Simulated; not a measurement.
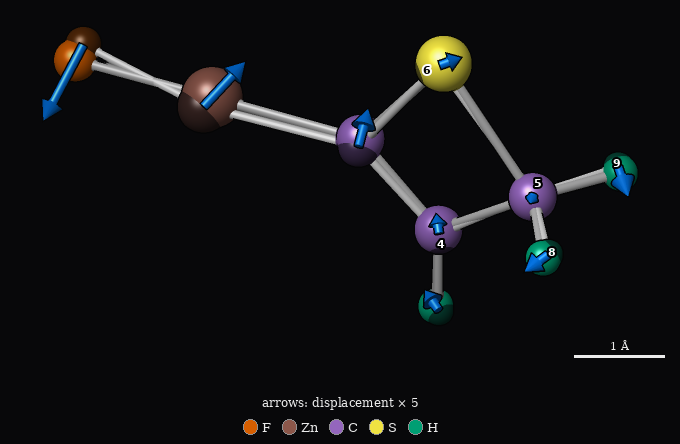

A relaxation of C₃H₃FSZn. The starting structure is drawn faded, the final one solid; blue arrows show the displacements, 5 times their true length. The two geometries are superimposed by the best rigid fit.

The picture is a ball-and-stick view, seen from a free direction.

The start comes from GFN2-xTB.

Level of theory: RKS PBE0-D4/def2-TZVP.

Input file:
```yaml
crystal:
  periodic: [false, false, false]
  atoms:
    - {symbol: F, position_ang: [3.101290, -2.819290, -0.365740]}
    - {symbol: Zn, position_ang: [1.963030, -1.552090, -0.347460]}
    - {symbol: C, position_ang: [0.535870, -0.268040, 0.031550]}
    - {symbol: C, position_ang: [-0.589690, 0.094480, -0.592630]}
    - {symbol: C, position_ang: [-1.125440, 1.079920, 0.395470]}
    - {symbol: S, position_ang: [0.345720, 0.769440, 1.463370]}
    - {symbol: H, position_ang: [-1.010900, -0.213410, -1.531960]}
    - {symbol: H, position_ang: [-1.168890, 2.111820, 0.057470]}
    - {symbol: H, position_ang: [-2.050990, 0.797170, 0.889930]}
basis:
  gaussian: {orbitals: def2-TZVP}
hamiltonian: {xc: pbe0, dispersion: d4}
relax: {f_tol: 0.005, max_steps: 150}
```

Run as
```bash
dft run in.yaml --threads 4 --pin off --events-out ev --progress --plain --max-ram 10444MiB
```

Q: Atoms of which element are displaced furthest, and by how much?

A: Fluorine: up to 0.20 Å, against 0.14 Å for zinc.

Q: What did the optimiser do to the structure, and how much energy did it gain?

A: The energy falls by 2.43 kcal/mol in 8 geometry steps. The largest force component goes from 1.6 to 0.0038 eV/Å. The atom that moves furthest after the best rigid fit is F1 (0.20 Å). By element the largest moves are F 0.20 Å, Zn 0.14 Å, C 0.10 Å, H 0.09 Å, S 0.06 Å. Some distances before and after: Zn2–C3 1.957 → 1.891 Å, F1–Zn2 1.703 → 1.747 Å, C4–H7 1.075 → 1.084 Å, C3–C4 1.337 → 1.345 Å. Among the angles between lasting bonds that change: F1–Zn2–C3 167.8° → 179.6°.

Timing: the PBE0-D4/def2-TZVP relaxation behind this (9 atoms in its input) took 44 s of wall time on 4 threads of Arm Neoverse V2. The host was shared, and the program was a development build.
